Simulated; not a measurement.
# Run report: W4S8Cl, single-point calculation (part 1 of 3)

- system: W4S8Cl (slab, 13 atoms in the cell)
- method: DFT, PBE, dispersion d3bj, plane waves, PAW, PAW set soft_1, spin-polarised

Figures and captions count atoms from 1; the log counts them from 0 in places.

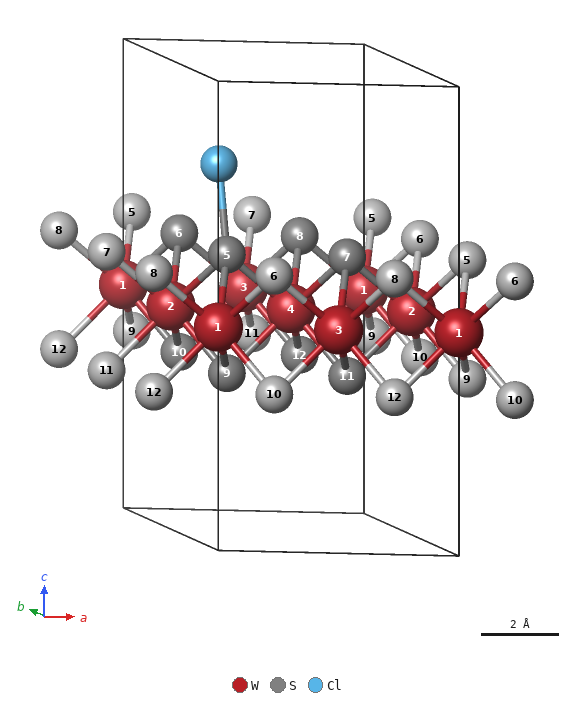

Figure 1. The structure as given in the input (ball-and-stick view of the cell of the calculation, with the vacuum cut short, seen slightly off an axis; neighbours outside the cell are drawn fainter; atoms are numbered from 1 in the order of the input). An atom can appear more than once, as a periodic image. Near neighbours in the periodic cell (some may lie outside the picture): W has 6 S at 2.41 Å; S has 1 Cl at 2.37 Å and 3 W at 2.41 Å; S has 3 W at 2.41 Å; Cl has 1 S at 2.37 Å.

**Input**
```yaml
crystal:
  lattice:
    - [6.3191894861, 1.0e-10, 0.0]
    - [-3.1595947431, 5.4725786263, 0.0]
    - [0.0, 0.0, 18.6518815584]
  atoms:
    - { symbol: W, position: [0.0, 0.0, 0.2989478977] }
    - { symbol: W, position: [0.0, 0.5, 0.2989478977] }
    - { symbol: W, position: [0.5, 0.0, 0.2989478977] }
    - { symbol: W, position: [0.5, 0.5, 0.2989478977] }
    - { symbol: S, position: [0.1666666667, 0.3333333333, 0.3834402195] }
    - { symbol: S, position: [0.1666666667, 0.8333333333, 0.3834402195] }
    - { symbol: S, position: [0.6666666667, 0.3333333333, 0.3834402195] }
    - { symbol: S, position: [0.6666666667, 0.8333333333, 0.3834402195] }
    - { symbol: S, position: [0.1666666667, 0.3333333333, 0.2144555758] }
    - { symbol: S, position: [0.1666666667, 0.8333333333, 0.2144555758] }
    - { symbol: S, position: [0.6666666667, 0.3333333333, 0.2144555758] }
    - { symbol: S, position: [0.6666666667, 0.8333333333, 0.2144555758] }
    - { symbol: Cl, position: [0.1666666667, 0.4166666667, 0.5074565446], spin: 1.0 }
kpoints:
  mp_grid: { grid: [6, 6, 1] }
hamiltonian:
  xc: pbe
  pseudopotentials: { kind: paw, paw: { folder: soft_1 } }
  dispersion: d3bj
scf:
  occupations: { method: gaussian, width: 0.05 }
output:
  forces: true
  eigenvalues: true
magnetization:
  spin_polarized: true
efield:
  axis: 3
  dipole_correction: true
  ramp_width: 0.04
```

Command:
```bash
dft run input.yaml --threads 4 --pin off --max-ram 12288MiB --backend cpu --events-out ev --progress --plain --runs-dir out
```

**Log**
```
Engine: dft, x86_64-unknown-linux-gnu
Pseudopotentials: kind: paw
Pseudopotential: W, paw, valence charge 14, recommended cutoff 420 eV (normal), [file]
Pseudopotential: S, paw, valence charge 6, recommended cutoff 420 eV (normal), [file]
Pseudopotential: Cl, paw, valence charge 7, recommended cutoff 420 eV (normal), [file]
Functional definition: PBE
  parameter kappa = 0.804
  parameter beta = 0.06672455060314922
  exchange = pbe_x(kappa = kappa, mu = beta*pi^2/3)
  correlation = pbe_c(beta = beta)
Crystal: 13 atoms, lattice volume = 645.024 Å³
Basis set: ecut = 420 eV, 12639 PW (Γ), exchange–correlation on 90×90×250 points (8 copies of the dense FFT grid, shifted against one another)
Bands: 69, of which v1, the nominal top of the filled ones, is band 56 counted from 1 (55 counted from 0)
Symmetry: 1 space group operations
k-points: 20 of 36 (time reversal used)
Non-local potential: W, projectors of the file, l = 0: 3, l = 1: 2, l = 2: 2, l = 3: 1
Non-local potential: S, projectors of the file, l = 0: 2, l = 1: 2, l = 2: 1
Non-local potential: Cl, projectors of the file, l = 0: 2, l = 1: 2, l = 2: 1
PAW form: soft (Blöchl's): semilocal exchange-correlation on the pseudo side does not see the compensation charge
PAW one-centre angular grid: W, 590 points (default); XC on 64 Gauss nodes
PAW one-centre angular grid: S, 110 points (default); XC on 64 Gauss nodes
PAW one-centre angular grid: Cl, 110 points (default); XC on 64 Gauss nodes
Initial density: superposition of atomic densities (neutral atoms: chi_scale 0, normalization atom)
Starting moments: Σ|m| = 1 μB on 1 of 13 sites
Initial wavefunctions: pseudopotential atomic-orbital guess
Functional: x = pbe(κ = 0.804, μ = 0.2195149727645171), c = pbe(β = 0.06672455060314922)
```

Timing: the run behind this (13 atoms in its input) needed 33 s (wall time) on 4 threads of AMD EPYC 9R45 (Zen 5), with a peak memory of 2.1 GiB. The host was shared, and the program was a development build.
